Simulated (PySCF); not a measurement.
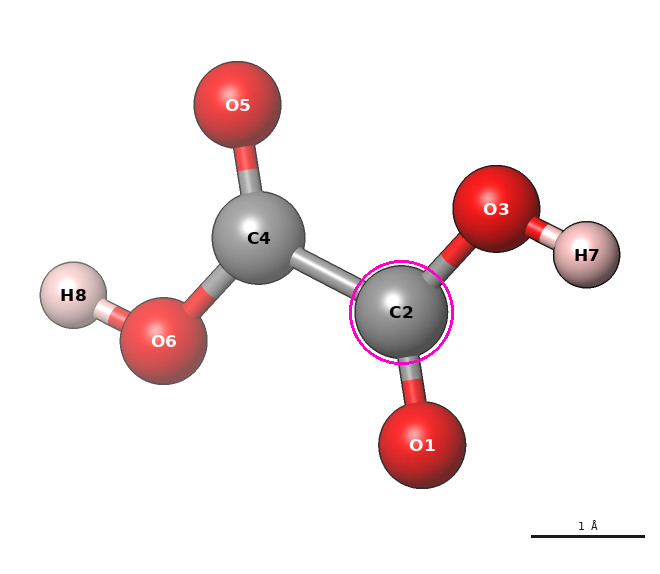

Orthographic view. Depth is shown by fading: the farther an atom, the more it takes the colour of the background. Geometry: an end point of a reaction path computed with GFN2-xTB.

**Which atoms are bonded to the circled atom?**

The circled atom is C2; it is bonded to O1, O3, C4.

**Which two atoms are farthest apart in space?**

H7 and H8, 5.08 Å.

**What is the shortest path along bonds from the circled atom to H8?**

C2–C4–O6–H8, 3 bonds; through space the two are 3.23 Å apart.

The PBE0/pcSseg-1 NMR shielding run behind this (8 atoms in its input) took 7.3 s of wall time on one thread of Intel Xeon Platinum 8488C, with a peak memory of 0.5 GiB. The host was shared with other jobs, which can slow a run.
